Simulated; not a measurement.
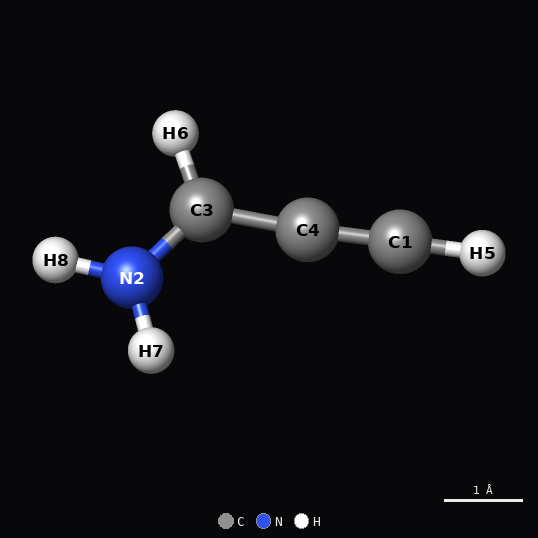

Atoms carry their numbers in the input. Charge +1, singlet. Computed geometry: PBE0-D4/def2-TZVP optimisation. No frequency run is at hand to confirm it as a minimum.

Estimate the angles C4–C1–H5, C3–N2–H7, C3–N2–H8, H7–N2–H8, N2–C3–C4, N2–C3–H6, C4–C3–H6, C1–C4–C3.

```json
{"angle": "C4–C1–H5", "degrees": "179.5"}
{"angle": "C3–N2–H7", "degrees": "121.5"}
{"angle": "C3–N2–H8", "degrees": "120.9"}
{"angle": "H7–N2–H8", "degrees": "117.5"}
{"angle": "N2–C3–C4", "degrees": "123.5"}
{"angle": "N2–C3–H6", "degrees": "117.4"}
{"angle": "C4–C3–H6", "degrees": "119.1"}
{"angle": "C1–C4–C3", "degrees": "176.6"}
```

Time and hardware: the PBE0-D4/def2-TZVP run behind this (8 atoms in its input) needed 16 s on 2 threads of Arm Neoverse V2. The host was shared with other jobs. The program was a development build.
